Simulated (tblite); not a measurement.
## Run report: C₄H₇Al, energy and gradient calculation

System: C₄H₇Al, multiplicity 3, SMILES CC#[C][AlH][CH3].
Method: GFN1-xTB, R-SCC (tblite 0.8.0).

The geometry is that of the parent species in another charge or spin state. The geometry comes from this level: GFN2-xTB.

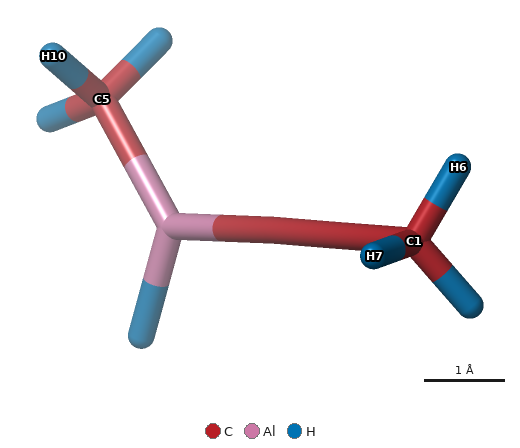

The structure as given in the input (stick view, seen at a tilt; atoms are numbered from 1 in the order of the input). Sticks mark near contacts. Bond lengths as drawn: Al–C 1.94 to 1.99 Å, Al–H 1.55 Å, C–C 1.22 to 1.45 Å and C–H 1.09 to 1.10 Å.

Results in brief

```tsv
quantity	value
outcome	converged
total energy	−13.220589 hartree
basis functions	39
largest force	3.818 eV/Å
dipole moment	1.57 D
hardware	1 thread of Intel Xeon @ 2.70GHz, 189 GiB of memory available, shared host
peak memory	0.067 GiB
```

Notes

The record of the run, not the program, notes: no spin polarisation.

Input (script.py)
```python
"""GFN1-xTB energy and gradient"""
import json
import numpy as np
from tblite.interface import Calculator

symbols = ["C", "C", "C", "Al", "C", "H", "H", "H", "H", "H", "H", "H"]
numbers = np.array([6, 6, 6, 13, 6, 1, 1, 1, 1, 1, 1, 1])
positions = np.array([
    [-0.162730, -3.099470, 0.290160],
    [-0.216060, -1.652690, 0.328910],
    [-0.253590, -0.436940, 0.358830],
    [-0.338680, 1.497720, 0.454640],
    [0.513060, 2.805590, -0.780960],
    [0.020740, -3.440610, -0.729270],
    [0.640480, -3.460740, 0.932960],
    [-1.107670, -3.518180, 0.637760],
    [-1.169800, 2.062230, 1.634310],
    [1.608280, 2.742920, -0.779730],
    [0.206740, 2.658110, -1.824230],
    [0.259230, 3.842060, -0.523380],
]) / 0.529177210903  # angstrom to bohr

calculator = Calculator("GFN1-xTB", numbers, positions, charge=0, uhf=2)
calculator.set("verbosity", 0)
calculator.set("accuracy", 0.1)
res = calculator.singlepoint()

print(f"total energy: {res.get('energy'):.8f} Eh")
eps = np.atleast_2d(res.get("orbital-energies")) * 27.211386
occ = np.atleast_2d(res.get("orbital-occupations"))
filled = occ.sum(axis=0) if eps.shape[0] == 1 else occ[0]
homo = np.nonzero(filled > 0.5)[0].max()
print("  MO   occupation   energy/eV")
for i in range(max(0, homo - 4), min(eps.shape[1], homo + 5)):
    print(f"{i + 1:4d} {filled[i]:10.4f} {eps[0, i]:12.4f}")
mu = res.get("dipole") * 2.541746
print(f"|mu|: {np.linalg.norm(mu):.4f} D, components " + " ".join(f"{c:.4f}" for c in mu))
q = res.get("charges")
g = res.get("gradient")
print("atom     charge      dE/dx        dE/dy        dE/dz   (Eh/bohr)")
for i, s in enumerate(symbols):
    print(f"{s:<2}{i + 1:<3} {q[i]:9.4f} {g[i, 0]:12.7f} {g[i, 1]:12.7f} {g[i, 2]:12.7f}")
print(f"gradient norm {np.linalg.norm(g):.6f} Eh/bohr")
out = {k: np.asarray(res.get(k)).tolist() for k in ("energy", "gradient", "charges", "dipole", "orbital-energies", "orbital-occupations")}
out.update(symbols=symbols, positions=(positions * 0.529177210903).tolist())
json.dump(out, open("results.json", "w"))
```

Launched with:
```bash
python script.py
```

Log
```
total energy: -13.22058925 Eh
  MO   occupation   energy/eV
  10     2.0000     -12.0222
  11     2.0000     -11.8663
  12     1.9981     -11.7504
  13     1.0019     -11.4255
  14     0.7092      -5.6327
  15     0.2908      -5.5866
  16     0.0000      -5.2286
  17     0.0000      -3.8337
  18     0.0000      -3.4173
|mu|: 1.5735 D, components 0.6919 -0.0891 -1.4103
atom     charge      dE/dx        dE/dy        dE/dz   (Eh/bohr)
C 1     -0.0637   -0.0032668    0.0006988   -0.0031960
C 2      0.0067   -0.0036859    0.0738691    0.0064986
C 3     -0.1857    0.0110800   -0.0494183   -0.0032454
Al4      0.1999   -0.0092325    0.0153513   -0.0022812
C 5     -0.1422   -0.0261228   -0.0475398    0.0419898
H 6      0.0530    0.0007781    0.0008368    0.0011114
H 7      0.0390   -0.0018310    0.0045611   -0.0011044
H 8      0.0496    0.0013383    0.0016519    0.0006416
H 9     -0.0905    0.0214464   -0.0144686   -0.0265649
H 10     0.0430    0.0020534    0.0054153   -0.0066359
H 11     0.0442    0.0050403    0.0049420   -0.0038239
H 12     0.0467    0.0024023    0.0041002   -0.0033899
gradient norm 0.121346 Eh/bohr
```

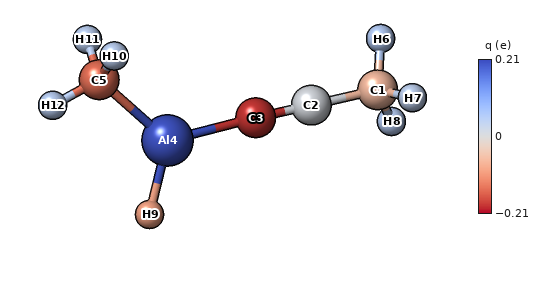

Mulliken charges, as the colour of each atom (ball-and-stick view, seen at a tilt; atoms are numbered from 1 in the order of the input). By element: C −0.19 to +0.01, Al +0.20 and H −0.09 to +0.05 e.

Cost: the tblite run behind this (12 atoms in its input) took 0.18 s (wall time) on one thread of Intel Xeon at 2.7 GHz. The machine was shared, so the time is rough.
